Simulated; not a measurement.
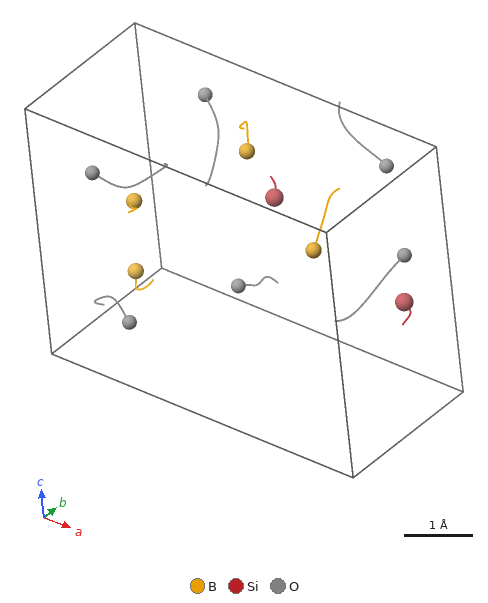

Molecular dynamics of an amorphous cell of composition SiB2O3 (12 atoms in the cell), 40 fs long. Lines trace each atom's path, in the colour of its element; spheres stand at the starting positions. Seen slightly off an axis in the simulation cell.

The calculation used DFT, PAW plane waves, PBE. Set-up: plane-wave cutoff 420 eV; k-point mesh 3 × 3 × 4; cold smearing 0.15 eV; constant energy (NVE); velocities drawn for 100 K; time step 1 fs.

Input file:
```yaml
crystal:
  lattice:
    - [5.313884, -0.776334, -0.228449]
    - [-0.424654, 5.007028, -0.412719]
    - [-0.551553, -0.946884, 4.119183]
  atoms:
    - { symbol: B, position: [0.185665, 0.383402, 0.583298] }
    - { symbol: B, position: [0.547851, 0.500479, 0.928425] }
    - { symbol: B, position: [0.094844, 0.551426, 0.192585] }
    - { symbol: B, position: [0.82425, 0.300869, 0.733717] }
    - { symbol: Si, position: [0.871649, 0.899097, 0.336949] }
    - { symbol: Si, position: [0.459294, 0.901709, 0.554126] }
    - { symbol: O, position: [0.838412, 0.955247, 0.855543] }
    - { symbol: O, position: [0.249776, 0.077748, 0.22786] }
    - { symbol: O, position: [0.175342, 0.08381, 0.797907] }
    - { symbol: O, position: [0.985472, 0.668368, 0.666147] }
    - { symbol: O, position: [0.484656, 0.45718, 0.36218] }
    - { symbol: O, position: [0.316971, 0.759193, 0.951452] }
kpoints:
  mp_grid: { grid: [3, 3, 4] }
magnetization:
  spin_polarized: false
scf:
  occupations: { method: cold, width: 0.15 }
hamiltonian:
  pseudopotentials: { kind: paw }
  xc: pbe
basis:
  ecutwfc: 420
md:
  timestep: 1.0
  n_steps: 40
  ensemble: nve
  temperature: 100.0
  initial_velocities: maxwell_boltzmann
  seed: 881307
```

Run as
```bash
dft run input.yaml --threads 2 --pin off --max-ram 2560MiB --backend cpu --events-out ev --progress --plain --runs-dir out
```

Question: Describe the motion.

Answer: Root-mean-square distances from the starting positions over the second half, with the common drift of all atoms taken out: O 1.02 Å, B 0.61 Å, Si 0.21 Å. The run lasts only 40 fs, too short to tell vibration from diffusion. Bond changes: one B–O bond forms at about 25 fs; one O–Si bond breaks at about 32 fs; one B–Si bond forms at about 32 fs; one B–O bond breaks at about 36 fs; 2 O–Si bonds form between 36 fs and 39 fs. The total energy stays between −2.6 and 0 meV per atom of its start. A straight-line fit has a slope that amounts to −1.2 meV per atom over 40 fs (0.1 % of the mean kinetic energy), and the ripple about it is 0.1 % of the kinetic energy's fluctuation. With a drift under 2 % and a ripple under 7 %, the integration is accurate.

Limits of the set-up: the k-point mesh may be coarse for a cell with partly filled bands; the periodic images lie only 4.3 Å apart, so the values are limited by the cell's size.

The run took of the order of 4 core-minutes on a shared host.
